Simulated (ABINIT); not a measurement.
# SnSe₂: zone-centre modes as displacements

SnSe₂ (space group Fm3̄m, No. 225), with a = 6.741 Å. Drawn are two of the zone-centre modes. The arrows give direction and relative size of each atom's displacement. Modes computed with LDA in ABINIT (a plane-wave cutoff of 1061 eV and 10 × 10 × 10 k-points), at the computed lattice constants.

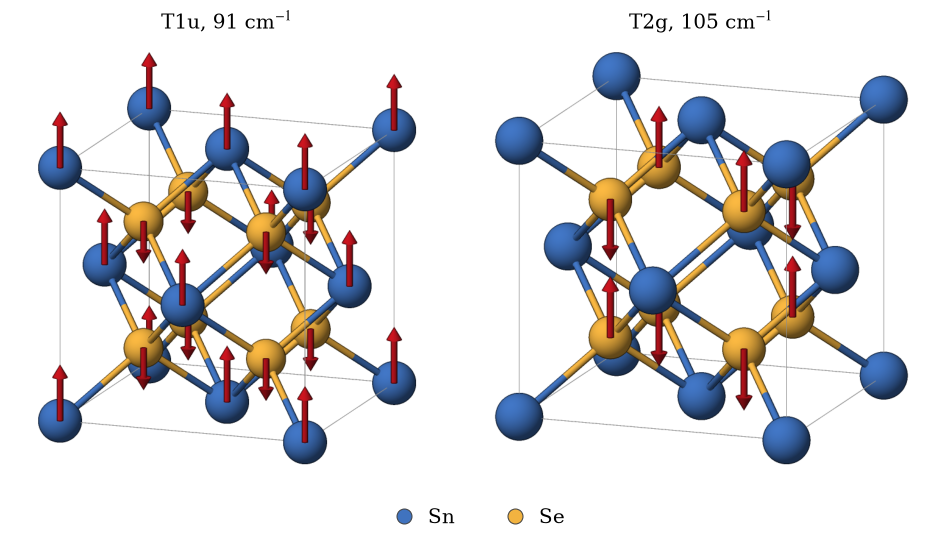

- The T1u mode at 91 cm⁻¹ is threefold, so the motion can also point elsewhere; in it Sn has 57 % of the kinetic energy.
- The T2g mode at 105 cm⁻¹ is threefold, so the motion can also point elsewhere; in it only Se atoms move.

This is a hypothetical crystal: its structure was drawn up for calculations, not measured.

Measured cost of this study's runs, whether or not they are used above (ABINIT, LDA, SnSe2, 3 atoms, k-mesh 10×10×10, cutoff 39 Ha), on shared hosts:

| run | hardware | wall time |
| --- | --- | --- |
| single point | 4 MPI ranks of Intel Xeon Platinum 8488C (Sapphire Rapids) | 2 min |
| zone-centre linear response | 4 MPI ranks of Intel Xeon Platinum 8488C (Sapphire Rapids) | 20 min |
| zone-centre analysis | 1 thread of Intel Xeon Platinum 8488C (Sapphire Rapids) | 0.66 s |

Each time is that of one step. Some steps read the files of earlier runs, which need not all be listed here.
